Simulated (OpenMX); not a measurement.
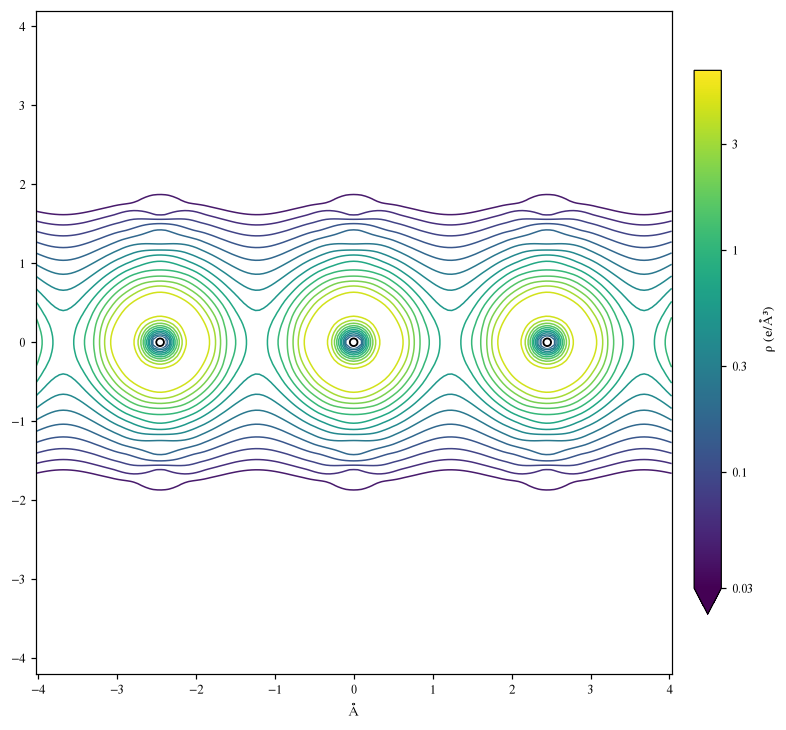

Figure 1: Ir. Valence pseudo-density on the (010) plane of the calculation cell, a cut from vacuum to vacuum. Circles mark the nuclei in the plane (Ir).

Computed with Kohn-Sham DFT of a periodic cell, PBE, spin-orbit coupling, OpenMX 2013 PBE set in OpenMX 3.8.5.

Input

```
System.CurrrentDirectory             ./
System.Name                          Ir
DATA.PATH                            ./DFT_DATA13
level.of.stdout                      1
level.of.fileout                     1
Species.Number                       1
<Definition.of.Atomic.Species
  Ir  Ir7.0-s3p2d2f1         Ir_PBE13
Definition.of.Atomic.Species>

Atoms.Number                         1
Atoms.SpeciesAndCoordinates.Unit     FRAC
<Atoms.SpeciesAndCoordinates
    1  Ir    0.0000000000    0.0000000000    0.2941200000   7.500  7.500     0.00    0.00    0.00    0.00  0  off
Atoms.SpeciesAndCoordinates>

Atoms.UnitVectors.Unit               Ang
<Atoms.UnitVectors
     2.4518400000    0.0000000000    0.0000000000
     0.0000000000    2.4518400000    0.0000000000
     0.0000000000    0.0000000000   23.8000000000
Atoms.UnitVectors>

scf.XcType                           GGA-PBE
scf.SpinPolarization                 nc
scf.SpinOrbit.Coupling               on
scf.ElectronicTemperature            580.226
scf.energycutoff                     400.0
scf.maxIter                          160
scf.EigenvalueSolver                 band
scf.Kgrid                            7 7 1
scf.Mixing.Type                      rmm-diisk
scf.Init.Mixing.Weight               0.01
scf.Min.Mixing.Weight                0.001
scf.Max.Mixing.Weight                0.2
scf.Mixing.History                   40
scf.Mixing.StartPulay                15
scf.criterion                        1.0e-7
MD.Type                              nomd
Band.dispersion                      on
Band.Nkpath                          3
<Band.kpath
   23   0.000000  0.000000  0.000000    0.000000  0.500000  0.000000  G X
   23   0.000000  0.500000  0.000000    0.500000  0.500000  0.000000  X M
   33   0.500000  0.500000  0.000000    0.000000  0.000000  0.000000  M G
Band.kpath>
```

Run with:

```sh
openmx Ir.dat -nt 1 > Ir.std
```

### Describe what can be read from this map.

Atoms in the plane: Ir. Ir–Ir (2.45 Å): ρ is about 0.63 e/Å³ halfway. The density dies away to nearly zero in the vacuum.

The PBE band structure with spin-orbit coupling behind this needed 63 s on one thread of AMD EPYC 9R45 (Zen 5). The host was shared with other jobs, which can slow a run.
